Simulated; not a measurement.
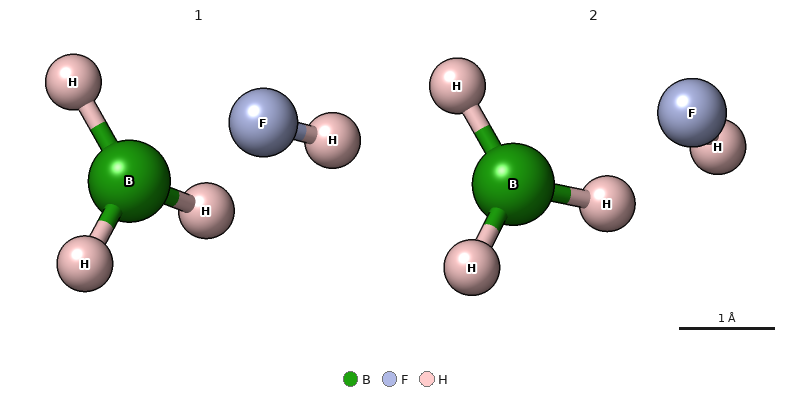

Two geometries of BH4F, drawn at one scale. One is the start of a relaxation, the other its converged end. The picture is a ball-and-stick view, seen at a tilt.

All numbers below come from RKS B3LYP/def2-SVP. (no spin polarisation; force threshold 0.03 eV/Å; at most 50 steps)

Which one is relaxed?

Structure 1 is the relaxed one. The run was meant to prepare an end point of a later path (reaction) calculation, from a guessed geometry; whether the relaxed structure still is that end point isn't judged here. After 7 accepted moves (8 points after the start) the energy has fallen by 2.35 kcal/mol. The largest force component goes from 0.3 to 0.014 eV/Å. The line search rejected the trial step at point 3 of the run, counted from 0. The F atom moves most after the best rigid fit: 0.41 Å. By element the largest moves are F 0.41 Å, H 0.16 Å, B 0.14 Å. Among the contacts that change: B–F 2.514 → 1.974 Å, B–H 1.200 → 1.213 Å, F–H 0.928 → 0.932 Å. The run took 6.9 s on 1 thread of Intel(R) Xeon(R) 6975P-C (Granite Rapids), on a shared host, peak memory 0.11 GiB.
